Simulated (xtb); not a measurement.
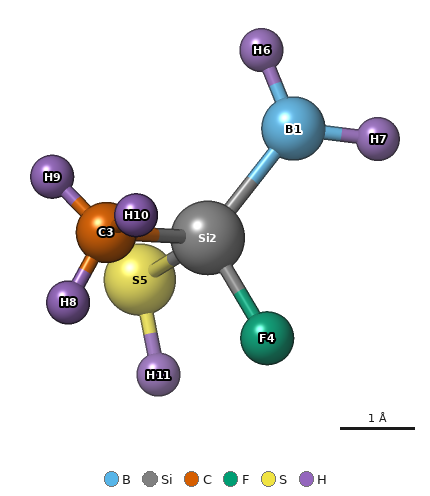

**Figure 1.** The structure as given in the input (ball-and-stick view, seen at a tilt; atoms are numbered from 1 in the order of the input).

# CH6BFSSi: frequency calculation (part 1 of 2)

System: CH6BFSSi.
Method: GFN2-xTB (xtb 6.7.1).

The geometry was optimised with GFN2-xTB.

Input (input.xyz):
```
11

B      0.35467     1.31935     1.48075
Si     0.26843    -0.10718     0.17097
C     -1.33793    -0.67236    -0.67857
F      0.92006    -1.51230     0.69900
S      1.68806     0.47676    -1.40371
H     -0.17156     2.34381     1.28694
H      0.99172     1.22221     2.45490
H     -1.15105    -1.49242    -1.36820
H     -1.79203     0.13624    -1.24361
H     -2.06590    -1.01584     0.05134
H      2.29553    -0.69828    -1.44980
```

File input.inp:
```
$hess
   step=0.002
$end
```

Hardware: 1 thread of Intel Xeon @ 2.70GHz, 189 GiB of memory available, shared host.

Launch command:
```bash
xtb input.xyz --hess --gfn 2 -I input.inp -P 1 | tee input.out
```

Log:
```
* xtb version 6.7.1
   ID    Z sym.   atoms
    1    5 B      1
    2   14 Si     2
    3    6 C      3
    4    9 F      4
    5   16 S      5
    6    1 H      6-11

           -------------------------------------------------
          |                Calculation Setup                |
           -------------------------------------------------

          program call               : xtb input.xyz --hess --gfn 2 -I input.inp -P 1
          coordinate file            : input.xyz
          omp threads                :                     1

           -------------------------------------------------
          |                 G F N 2 - x T B                 |
           -------------------------------------------------

      * Hamiltonian:
        H0-scaling (s, p, d)           1.850000    2.230000    2.230000
        zeta-weighting                 0.500000
      * Dispersion:
        s8                             2.700000
        a1                             0.520000
        a2                             5.000000
        s9                             5.000000
      * Repulsion:
        kExp                           1.500000    1.000000
        rExp                           1.000000
      * Coulomb:
        alpha                          2.000000
        third order                    shell-resolved
        anisotropic                    true
        a3                             3.000000
        a5                             4.000000
        cn-shift                       1.200000
        cn-exp                         4.000000
        max-rad                        5.000000

          ...................................................
          :                      SETUP                      :
          :.................................................:
          :  # basis functions                  38          :
          :  # atomic orbitals                  36          :
          :  # shells                           18          :
          :  # electrons                        30          :
          :  max. iterations                   250          :
          :  Hamiltonian                  GFN2-xTB          :
          :  restarted?                      false          :
          :  GBSA solvation                  false          :
          :  PC potential                    false          :
          :  electronic temp.          300.0000000     K    :
          :  accuracy                    1.0000000          :
          :  -> integral cutoff          0.2500000E+02      :
          :  -> integral neglect         0.1000000E-07      :
          :  -> SCF convergence          0.1000000E-05 Eh   :
          :  -> wf. convergence          0.1000000E-03 e    :
          :  Broyden damping             0.4000000          :
          :  net charge                          0          :
          :  unpaired electrons                  0          :
          ...................................................

 iter      E             dE          RMSdq      gap      omega  full diag
   1    -16.1316677 -0.161317E+02  0.979E+00    3.19       0.0  T
   2    -16.2824738 -0.150806E+00  0.545E+00    0.78       1.0  T
   3    -16.2922176 -0.974381E-02  0.340E+00    2.51       1.0  T
   4    -16.3095662 -0.173486E-01  0.150E+00    1.51       1.0  T
   5    -16.3151636 -0.559736E-02  0.511E-01    1.96       1.0  T
   6    -16.3163108 -0.114717E-02  0.218E-01    1.70       1.0  T
   7    -16.3163727 -0.619105E-04  0.160E-01    1.72       1.0  T
   8    -16.3164136 -0.408981E-04  0.617E-02    1.74       1.0  T
   9    -16.3164248 -0.112548E-04  0.157E-02    1.77       1.9  T
  10    -16.3164266 -0.175238E-05  0.727E-03    1.76       4.1  T
  11    -16.3164266 -0.191341E-07  0.482E-03    1.76       6.3  T
  12    -16.3164266 -0.351563E-07  0.267E-03    1.76      11.3  T
  13    -16.3164267 -0.272569E-07  0.441E-04    1.76      68.4  T
  14    -16.3164267 -0.147404E-08  0.165E-04    1.76     183.2  T

   *** convergence criteria satisfied after 14 iterations ***

         #    Occupation            Energy/Eh            Energy/eV
      -------------------------------------------------------------
         1        2.0000           -0.8517215             -23.1765
       ...           ...                  ...                  ...
         9        2.0000           -0.4797730             -13.0553
        10        2.0000           -0.4779881             -13.0067
        11        2.0000           -0.4744956             -12.9117
        12        2.0000           -0.4592020             -12.4955
        13        2.0000           -0.4188356             -11.3971
        14        2.0000           -0.4027214             -10.9586
        15        2.0000           -0.3735279             -10.1642 (HOMO)
        16                         -0.3087463              -8.4014 (LUMO)
        17                         -0.1842863              -5.0147
        18                         -0.1755438              -4.7768
        19                         -0.1333371              -3.6283
        20                         -0.0996452              -2.7115
       ...                                ...                  ...
        36                          0.8221854              22.3728
      -------------------------------------------------------------
                  HL-Gap            0.0647816 Eh            1.7628 eV
             Fermi-level           -0.3411371 Eh           -9.2828 eV

 SCC (total)                   0 d,  0 h,  0 min,  0.008 sec
 SCC setup                      ...        0 min,  0.000 sec (  1.137%)
 Dispersion                     ...        0 min,  0.000 sec (  0.529%)
 classical contributions        ...        0 min,  0.000 sec (  0.208%)
 integral evaluation            ...        0 min,  0.001 sec ( 14.971%)
 iterations                     ...        0 min,  0.004 sec ( 53.610%)
 molecular gradient             ...        0 min,  0.002 sec ( 28.017%)
 printout                       ...        0 min,  0.000 sec (  1.441%)

         :::::::::::::::::::::::::::::::::::::::::::::::::::::
         ::                     SUMMARY                     ::
         :::::::::::::::::::::::::::::::::::::::::::::::::::::
         :: total energy             -16.194174321398 Eh    ::
         :: gradient norm              0.000024628419 Eh/a0 ::
         :: HOMO-LUMO gap              1.762796802452 eV    ::
         ::.................................................::
         :: SCC energy               -16.316411421683 Eh    ::
         :: -> isotropic ES            0.049917799929 Eh    ::
         :: -> anisotropic ES          0.001832900668 Eh    ::
         :: -> anisotropic XC          0.001010046214 Eh    ::
         :: -> dispersion             -0.006648334002 Eh    ::
         :: repulsion energy           0.122237100284 Eh    ::
         :: add. restraining           0.000000000000 Eh    ::
         :: total charge              -0.000000000000 e     ::
         :::::::::::::::::::::::::::::::::::::::::::::::::::::

           -------------------------------------------------
          |                Numerical Hessian                |
           -------------------------------------------------
step length          :   0.00200
SCC accuracy         :   0.30000
Hessian scale factor :   1.00000
frozen atoms in %    :   0.00000    0
RMS gradient         :   0.00002
estimated CPU  time      0.01 min

writing file <hessian>.

 projected vibrational frequencies (cm⁻¹)
eigval :       -0.00    -0.00    -0.00     0.00     0.00     0.00
eigval :       30.78    95.59   100.80   135.57   157.66   170.65
eigval :      202.18   226.23   436.06   640.84   654.64   674.47
eigval :      728.28   758.85   778.01   817.05   837.28  1186.79
eigval :     1368.56  1467.78  1472.76  2479.06  2662.07  2700.69
eigval :     3026.36  3035.91  3046.84
           -------------------------------------------------
          |                Property Printout                |
           -------------------------------------------------

    * Orbital Energies and Occupations

         #    Occupation            Energy/Eh            Energy/eV
      -------------------------------------------------------------
         1        2.0000           -0.8517207             -23.1765
       ...           ...                  ...                  ...
         3        2.0000           -0.6609135             -17.9844
         4        2.0000           -0.5742142             -15.6252
         5        2.0000           -0.5213753             -14.1873
         6        2.0000           -0.5122798             -13.9398
         7        2.0000           -0.5115774             -13.9207
         8        2.0000           -0.4952344             -13.4760
         9        2.0000           -0.4797732             -13.0553
        10        2.0000           -0.4779882             -13.0067
        11        2.0000           -0.4744956             -12.9117
        12        2.0000           -0.4592019             -12.4955
        13        2.0000           -0.4188353             -11.3971
        14        2.0000           -0.4027210             -10.9586
        15        2.0000           -0.3735281             -10.1642 (HOMO)
        16                         -0.3087457              -8.4014 (LUMO)
        17                         -0.1842855              -5.0147
        18                         -0.1755435              -4.7768
        19                         -0.1333367              -3.6283
        20                         -0.0996444              -2.7115
        21                         -0.0450779              -1.2266
        22                         -0.0321399              -0.8746
        23                         -0.0125591              -0.3417
        24                          0.0043034               0.1171
        25                          0.0534381               1.4541
        26                          0.0631833               1.7193
       ...                                ...                  ...
        36                          0.8221863              22.3728
      -------------------------------------------------------------
                  HL-Gap            0.0647824 Eh            1.7628 eV
             Fermi-level           -0.3411369 Eh           -9.2828 eV

     #   Z          covCN         q      C6AA      α(0)
     1   5 B        2.822     0.177    18.587     7.202
     2  14 Si       3.390     0.553   106.343    20.351
     3   6 C        3.649    -0.205    24.943     7.175
     4   9 F        0.704    -0.288    12.202     4.125
     5  16 S        1.792    -0.414   159.396    21.250
     6   1 H        0.940    -0.070     4.621     3.361
     7   1 H        0.940    -0.061     4.369     3.268
     8   1 H        0.925     0.061     2.188     2.313
     9   1 H        0.925     0.043     2.406     2.426
    10   1 H        0.925     0.036     2.499     2.472
    11   1 H        0.923     0.169     1.269     1.762

 Mol. C6AA /au·bohr⁶  :       2053.036184
 Mol. C8AA /au·bohr⁸  :      76440.693988
 Mol. α(0) /au        :         75.703458

Wiberg/Mayer (AO) data.
largest (>0.10) Wiberg bond orders for each atom

 ---------------------------------------------------------------------------
     #   Z sym  total        # sym  WBO       # sym  WBO       # sym  WBO
```
